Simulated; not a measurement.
## Run report: SiClOF$_{2}$ (charge +1), geometry relaxation

System: SiClOF$_{2}$, charge +1.
Method: HF/STO-3G, UHF.

The geometry was optimised with HF/STO-3G. Figures and captions count atoms from 1; the log counts them from 0 in places.

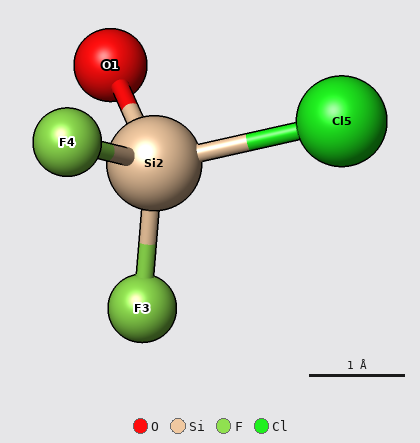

*The structure as given in the input (ball-and-stick view, seen at a tilt; atoms are numbered from 1 in the order of the input).*

Bond lengths as drawn: Cl–Si 2.07 Å, F–Si 1.59 Å and O–Si 1.70 Å.

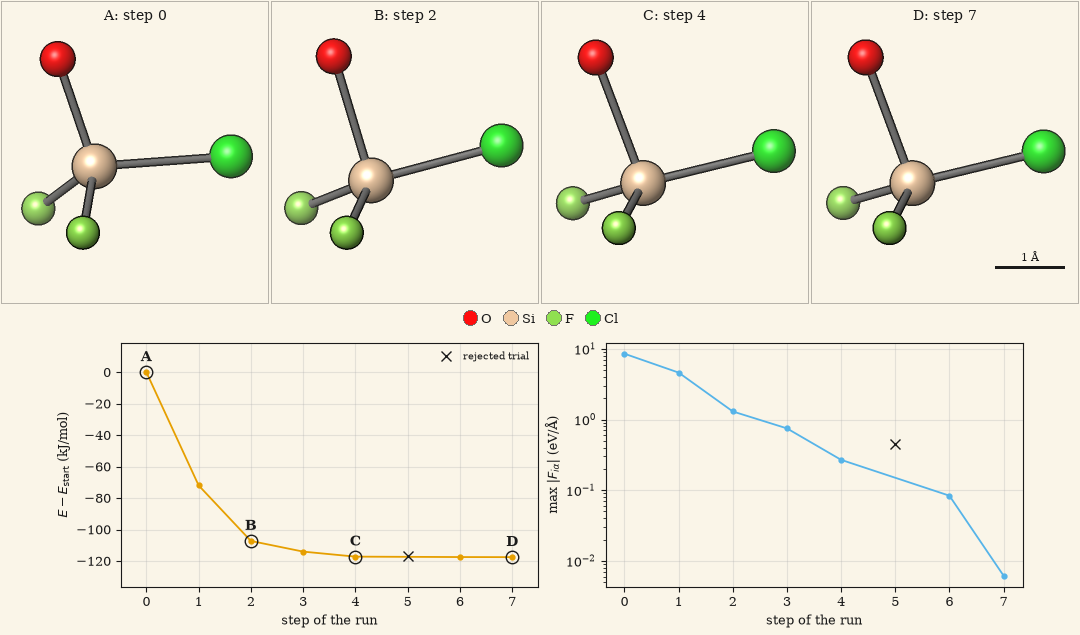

*Frames of the relaxation (ball-and-stick view, seen at a tilt) above the curves, on which the letters mark them (the first geometry is step 0 here and step 1 in the log).*

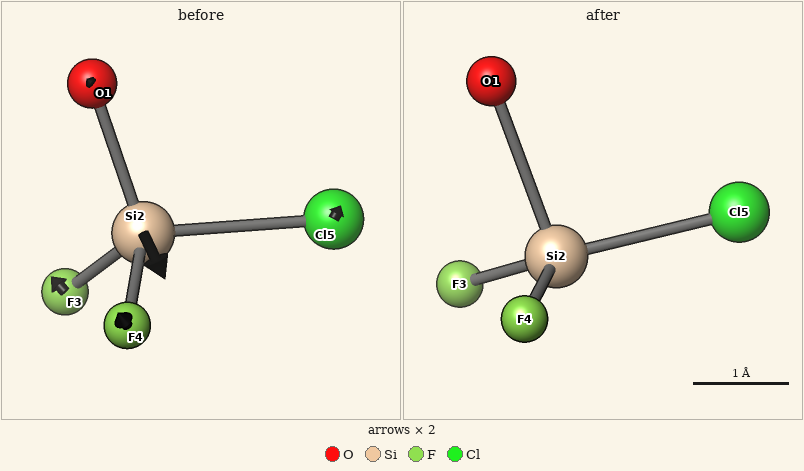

*Before (left) and after (right) the relaxation, at one scale (ball-and-stick view, seen at a tilt). The black arrows give the displacements, magnified 2 times.*

Si2 moves most after the best rigid fit: 0.28 Å. By element the largest moves are Si 0.28 Å, F 0.11 Å, Cl 0.08 Å, O 0.04 Å. Among the contacts that change: O1–Si2 1.703 → 2.018 Å, Si2–Cl5 2.074 → 2.031 Å, Si2–F3 1.590 → 1.572 Å. Among the angles that change: O1–Si2–F3 111.2° → 96.6°, F3–Si2–Cl5 109.8° → 119.5°, F3–Si2–F4 107.7° → 116.0°. After 7 geometry steps the energy has fallen by 117.5 kJ/mol. The largest force component goes from 8.5 to 0.0062 eV/Å. The line search rejected the trial step at point 5 (counted from 0) and went back. (Atoms are counted from 1 in the order of the input.)

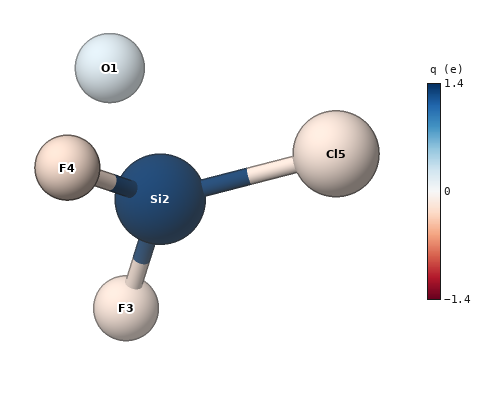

*Mulliken charges, as the colour of each atom (ball-and-stick view, seen at a tilt; atoms are numbered from 1 in the order of the input; Mulliken charges depend strongly on the basis).*

By element: O +0.24, Si +1.37, F −0.22 and Cl −0.18 e.

The input and output of the run follow.

**The input**
```yaml
crystal:
  periodic: [false, false, false]
  atoms:
    - {symbol: O, position_ang: [-0.140450, -0.000213, 1.702415]}
    - {symbol: Si, position_ang: [0.070079, -0.092042, 0.014498]}
    - {symbol: F, position_ang: [-0.402591, -1.501754, -0.547671]}
    - {symbol: F, position_ang: [1.596442, 0.100173, -0.385508]}
    - {symbol: Cl, position_ang: [-1.073581, 1.420137, -0.825134]}
basis:
  gaussian:
    orbitals: STO-3G
hamiltonian:
  xc: hf
magnetization:
  spin_polarized: true
relax: {}
total_charge: 1
```

Launch command:
```bash
dft run job.yaml --threads 1 --pin off --max-ram 3480MiB --events-out events.jsonl --progress --plain --runs-dir runs
```

**Output**
```
The last accepted step is kept in runs//last_step.txt (removed where the run ends without a failure and the disk answers)
Functional definition: HF
  name "HF"
  exchange = exact_x
  correlation = 0
455 factors; integrals over basis functions are off by at most 5.8e-6 eV
mean field evaluation 1: about -27470.6200 eV, gradient 2.6e1 eV
mean field evaluation 2: about -27470.6670 eV, gradient 2.6e1 eV
mean field evaluation 4: about -27476.8869 eV, gradient 2.6e0 eV
mean field evaluation 8: about -27477.0098 eV, gradient 2.7e-2 eV
mean field evaluation 16: about -27477.2818 eV, gradient 1.7e0 eV
mean field evaluation 32: about -27479.3454 eV, gradient 2.6e-3 eV
mean field evaluation 64: about -27479.3410 eV, gradient 7.3e-3 eV
mean field evaluation 96: about -27479.3419 eV, gradient 8.0e-3 eV
mean field evaluation 128: about -27477.7435 eV, gradient 3.0e0 eV
mean field evaluation 160: about -27478.0691 eV, gradient 1.9e-1 eV
mean field evaluation 192: about -27472.7411 eV, gradient 9.7e0 eV
mean field evaluation 224: about -27478.9054 eV, gradient 6.4e-2 eV
mean field evaluation 256: about -27478.8644 eV, gradient 6.5e-1 eV
mean field evaluation 288: about -27477.6533 eV, gradient 7.6e-1 eV
mean field evaluation 320: about -27470.6241 eV, gradient 2.6e1 eV
mean field evaluation 352: about -27478.7996 eV, gradient 1.2e0 eV
mean field -27479.34539194 eV, -1009.8473169846 hartree, gradient 2.2e-8 eV, S^2 1.003930; 8 other end points of the search recorded, 0 dependent functions left out
the calculation of the forces begins
reference -27479.34539194 eV, -1009.8473169846 hartree; 28, 28 occupied and 5, 5 virtual orbitals, 455 factors
relax step   1: F+E_penalty+E_count = -27479.34539194 eV  Δ(F+E_penalty+E_count) = +0.000e0 eV  max|allowed force component| = 8.524e0 eV/Å  Δτ_max = 0.0000 Å  (750 SCF iters, accepted)
these checks for a lower state are left out or cut short: starts, cluster_reference, orbital_swaps, neighbouring_geometries, increment
455 factors; integrals over basis functions are off by at most 5.7e-6 eV
mean field -27480.09111951 eV, -1009.8747219671 hartree, gradient 1.3e-9 eV, S^2 1.001440; 1 other end points of the search recorded, 0 dependent functions left out
the calculation of the forces begins
reference -27480.09111951 eV, -1009.8747219671 hartree; 28, 28 occupied and 5, 5 virtual orbitals, 455 factors
relax step   2: F+E_penalty+E_count = -27480.09111951 eV  Δ(F+E_penalty+E_count) = -7.457e-1 eV  max|allowed force component| = 4.611e0 eV/Å  Δτ_max = 0.1617 Å  (132 SCF iters, accepted)
these checks for a lower state are left out or cut short: starts, cluster_reference, orbital_swaps, neighbouring_geometries, increment
455 factors; integrals over basis functions are off by at most 5.3e-6 eV
mean field evaluation 384: about -27480.3708 eV, gradient 3.7e-3 eV
mean field evaluation 416: about -27480.4570 eV, gradient 1.3e-4 eV
mean field -27480.45702515 eV, -1009.8881687516 hartree, gradient 1.9e-10 eV, S^2 0.999995; 1 other end points of the search recorded, 0 dependent functions left out
the calculation of the forces begins
reference -27480.45702515 eV, -1009.8881687516 hartree; 28, 28 occupied and 5, 5 virtual orbitals, 455 factors
relax step   3: F+E_penalty+E_count = -27480.45702515 eV  Δ(F+E_penalty+E_count) = -3.659e-1 eV  max|allowed force component| = 1.300e0 eV/Å  Δτ_max = 0.0921 Å  (287 SCF iters, accepted)
these checks for a lower state are left out or cut short: starts, cluster_reference, orbital_swaps, neighbouring_geometries, increment
455 factors; integrals over basis functions are off by at most 5.2e-6 eV
mean field -27480.52720212 eV, -1009.8907477076 hartree, gradient 9.9e-11 eV, S^2 1.000075; 0 other end points of the search recorded, 0 dependent functions left out
the calculation of the forces begins
reference -27480.52720212 eV, -1009.8907477076 hartree; 28, 28 occupied and 5, 5 virtual orbitals, 455 factors
relax step   4: F+E_penalty+E_count = -27480.52720212 eV  Δ(F+E_penalty+E_count) = -7.018e-2 eV  max|allowed force component| = 7.493e-1 eV/Å  Δτ_max = 0.0718 Å  (144 SCF iters, accepted)
these checks for a lower state are left out or cut short: starts, cluster_reference, orbital_swaps, neighbouring_geometries, increment
455 factors; integrals over basis functions are off by at most 6.4e-6 eV
mean field evaluation 448: about -27480.5603 eV, gradient 8.5e-5 eV
mean field -27480.56028652 eV, -1009.8919635367 hartree, gradient 1.4e-10 eV, S^2 1.000060; 0 other end points of the search recorded, 0 dependent functions left out
the calculation of the forces begins
reference -27480.56028652 eV, -1009.8919635367 hartree; 28, 28 occupied and 5, 5 virtual orbitals, 455 factors
relax step   5: F+E_penalty+E_count = -27480.56028652 eV  Δ(F+E_penalty+E_count) = -3.308e-2 eV  max|allowed force component| = 2.689e-1 eV/Å  Δτ_max = 0.0537 Å  (133 SCF iters, accepted)
these checks for a lower state are left out or cut short: starts, cluster_reference, orbital_swaps, neighbouring_geometries, increment
455 factors; integrals over basis functions are off by at most 6.1e-6 eV
mean field -27480.55677520 eV, -1009.8918344983 hartree, gradient 1.0e-11 eV, S^2 1.000039; 0 other end points of the search recorded, 0 dependent functions left out
the calculation of the forces begins
reference -27480.55677520 eV, -1009.8918344983 hartree; 28, 28 occupied and 5, 5 virtual orbitals, 455 factors
relax step   6: F+E_penalty+E_count = -27480.55677520 eV  Δ(F+E_penalty+E_count) = +3.511e-3 eV  max|allowed force component| = 4.554e-1 eV/Å  Δτ_max = 0.0340 Å  (115 SCF iters, rejected (line search))
these checks for a lower state are left out or cut short: starts, cluster_reference, orbital_swaps, neighbouring_geometries, increment
455 factors; integrals over basis functions are off by at most 5.9e-6 eV
mean field evaluation 480: about -27480.5630 eV, gradient 1.2e-5 eV
mean field -27480.56299559 eV, -1009.8920630933 hartree, gradient 7.0e-12 eV, S^2 1.000059; 0 other end points of the search recorded, 0 dependent functions left out
the calculation of the forces begins
reference -27480.56299559 eV, -1009.8920630933 hartree; 28, 28 occupied and 5, 5 virtual orbitals, 455 factors
relax step   7: F+E_penalty+E_count = -27480.56299559 eV  Δ(F+E_penalty+E_count) = -2.709e-3 eV  max|allowed force component| = 8.365e-2 eV/Å  Δτ_max = 0.0164 Å  (112 SCF iters, accepted)
these checks for a lower state are left out or cut short: starts, cluster_reference, orbital_swaps, neighbouring_geometries, increment
455 factors; integrals over basis functions are off by at most 6.2e-6 eV
mean field -27480.56354964 eV, -1009.8920834543 hartree, gradient 2.5e-11 eV, S^2 1.000061; 0 other end points of the search recorded, 0 dependent functions left out
the calculation of the forces begins
reference -27480.56354964 eV, -1009.8920834543 hartree; 28, 28 occupied and 5, 5 virtual orbitals, 455 factors
relax step   8: F+E_penalty+E_count = -27480.56354964 eV  Δ(F+E_penalty+E_count) = -5.541e-4 eV  max|allowed force component| = 6.186e-3 eV/Å  Δτ_max = 0.0078 Å  (111 SCF iters, accepted)
455 factors; integrals over basis functions are off by at most 6.2e-6 eV
mean field evaluation 512: about -27478.0290 eV, gradient 2.9e-1 eV
mean field evaluation 544: about -27480.5635 eV, gradient 1.9e-2 eV
mean field evaluation 576: about -27480.5635 eV, gradient 3.7e-5 eV
mean field evaluation 608: about -27480.3244 eV, gradient 1.0e0 eV
mean field evaluation 640: about -27479.6528 eV, gradient 3.1e0 eV
mean field evaluation 672: about -27479.3033 eV, gradient 5.5e-1 eV
mean field evaluation 704: about -27468.0623 eV, gradient 1.3e1 eV
mean field -27480.56354964 eV, -1009.8920834543 hartree, gradient 4.8e-6 eV, S^2 1.000061; 4 other end points of the search recorded, 0 dependent functions left out
the calculation of the forces begins
reference -27480.56354964 eV, -1009.8920834543 hartree; 28, 28 occupied and 5, 5 virtual orbitals, 455 factors
Total energy: -27480.56354964 eV, -1009.8920834543 hartree
Atom 0 at    -0.132494    -0.013894     1.739572 Å, force     0.000511    -0.000414    -0.002204 eV/Å
Atom 1 at     0.085467    -0.082875    -0.265748 Å, force    -0.003154     0.003950    -0.000129 eV/Å
Atom 2 at    -0.431332    -1.556087    -0.452440 Å, force    -0.003446    -0.005660     0.000514 eV/Å
Atom 3 at     1.646012     0.108587    -0.283914 Å, force     0.006186     0.002058     0.001295 eV/Å
Atom 4 at    -1.117754     1.470570    -0.778870 Å, force    -0.000096     0.000067     0.000523 eV/Å
Dipole moment:     0.223114    -0.333093     0.540023 e Å
```

**Trajectory as extended XYZ (Å, eV, eV/Å), 8 frames, from step=1 to step=8**
```
5
Properties=species:S:1:pos:R:3:forces:R:3 step=1 energy=-27479.34539
O    -0.1404   -0.0002    1.7024   -0.6498   0.2338   5.7005
Si    0.0701   -0.0920    0.0145    0.6307   0.0758  -8.5240
F    -0.4026   -1.5018   -0.5477   -0.1735  -0.1433   0.9723
F     1.5964    0.1002   -0.3855    0.0806   0.0603   0.9930
Cl   -1.0736    1.4201   -0.8251    0.1120  -0.2267   0.8582
5
Properties=species:S:1:pos:R:3:forces:R:3 step=2 energy=-27480.09112
O    -0.2085    0.0911    1.6397   -0.3288   0.0842   3.2217
Si    0.0849   -0.0961   -0.1277    0.8836  -0.6358  -4.6111
F    -0.3584   -1.5824   -0.5163   -0.1251   0.7562   0.6258
F     1.6623    0.0369   -0.3524   -0.7700   0.2393   0.5735
Cl   -1.1304    1.4768   -0.6847    0.3403  -0.4439   0.1902
5
Properties=species:S:1:pos:R:3:forces:R:3 step=3 energy=-27480.45702
O    -0.2048    0.0808    1.6959    0.0481  -0.1421   0.8116
Si    0.0832   -0.0847   -0.2190    0.9714  -1.0805  -1.3002
F    -0.3710   -1.5898   -0.4975   -0.0295   0.8936   0.3565
F     1.6704    0.0460   -0.3319   -0.8975   0.1981   0.2861
Cl   -1.1278    1.4740   -0.6890   -0.0925   0.1310  -0.1540
5
Properties=species:S:1:pos:R:3:forces:R:3 step=4 energy=-27480.52720
O    -0.1637    0.0270    1.7200    0.0080  -0.0512   0.4071
Si    0.0778   -0.0761   -0.2382    0.4998  -0.5478  -0.7493
F    -0.3891   -1.5746   -0.4727   -0.0617   0.5672   0.1803
F     1.6570    0.0650   -0.3067   -0.5559   0.1712   0.1402
Cl   -1.1322    1.4850   -0.7439    0.1098  -0.1392   0.0216
5
Properties=species:S:1:pos:R:3:forces:R:3 step=5 energy=-27480.56029
O    -0.1328   -0.0133    1.7375   -0.0096   0.0113   0.0064
Si    0.0786   -0.0739   -0.2696    0.2080  -0.2689   0.0928
F    -0.4165   -1.5548   -0.4497   -0.0991   0.0037  -0.0247
F     1.6413    0.0942   -0.2827    0.0199   0.0991  -0.0150
Cl   -1.1208    1.4741   -0.7769   -0.1192   0.1548  -0.0595
5
Properties=species:S:1:pos:R:3:forces:R:3 step=6 energy=-27480.55678 accepted=F
O    -0.1498    0.0097    1.7192    0.0330  -0.0504   0.0907
Si    0.0971   -0.0963   -0.2760   -0.3681   0.4554   0.0380
F    -0.4279   -1.5616   -0.4530   -0.0477  -0.2429  -0.0552
F     1.6507    0.1041   -0.2844    0.2517  -0.0029  -0.0309
Cl   -1.1202    1.4704   -0.7472    0.1311  -0.1592  -0.0427
5
Properties=species:S:1:pos:R:3:forces:R:3 step=7 energy=-27480.56300
O    -0.1326   -0.0146    1.7474    0.0074  -0.0041  -0.0511
Si    0.0857   -0.0836   -0.2610   -0.0642   0.0836  -0.0345
F    -0.4314   -1.5546   -0.4565   -0.0130  -0.0462   0.0238
F     1.6449    0.1093   -0.2881    0.0454   0.0006   0.0286
Cl   -1.1167    1.4697   -0.7831    0.0245  -0.0339   0.0332
5
Properties=species:S:1:pos:R:3:forces:R:3 step=8 energy=-27480.56355
O    -0.1325   -0.0139    1.7396    0.0005  -0.0004  -0.0022
Si    0.0855   -0.0829   -0.2657   -0.0032   0.0040  -0.0001
F    -0.4313   -1.5561   -0.4524   -0.0034  -0.0057   0.0005
F     1.6460    0.1086   -0.2839    0.0062   0.0021   0.0013
Cl   -1.1178    1.4706   -0.7789   -0.0001   0.0001   0.0005
```

**Results in brief**

```tsv
quantity	value
outcome	converged
total energy	−1009.892083 hartree
basis functions	33
largest force	0.007 eV/Å
⟨S²⟩	1.000
SCF solution under orbital rotations	stable
hardware	1 thread of Arm Neoverse V2, 112 GiB of memory available, shared host
wall time	17 s
peak memory	0.12 GiB
```

**Remarks**

⟨S²⟩ is 1.00 against 0.00 for a pure state: the solution is spin-contaminated.
